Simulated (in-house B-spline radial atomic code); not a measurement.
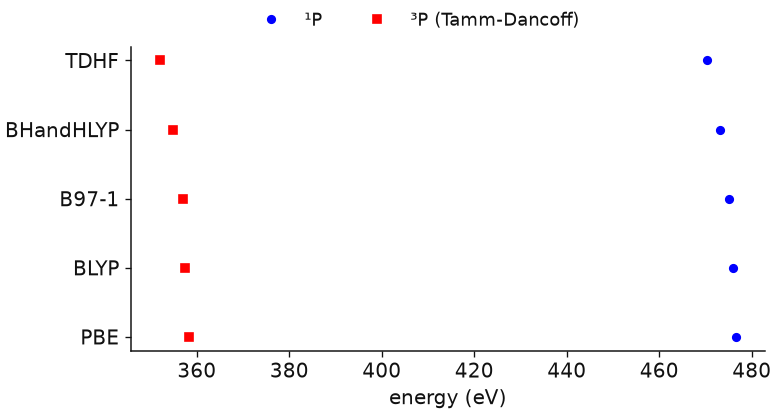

Ds⁹²⁺ (Z = 110), configuration [Ne] 3s2 3p6. All runs are linear response, non-relativistic, without spin-orbit coupling, computed with an in-house B-spline radial code. The plot shows the lowest ¹P (full response) and ³P (Tamm-Dancoff) excitations, 3p→3d, by B97-1, BHandHLYP, BLYP, PBE and TDHF.

> How far do the methods spread?

The ¹P energy runs from 470.4 eV (TDHF) to 476.6 eV (PBE), the ³P energy from 352.0 eV (TDHF) to 358.4 eV (PBE). The gap between the two (full singlet less Tamm-Dancoff triplet) is smallest for B97-1 (118.0 eV) and largest for BLYP (118.4 eV). Relativity, absent here, matters at this nuclear charge. Spin-orbit splitting, absent here, is large and would split and mix these terms.

Timing: 5 timed runs behind this took 0.5 to 0.7 s of wall time each (median 0.6 s), on one thread of Arm Neoverse N1. The hosts were shared, so the times are rough.
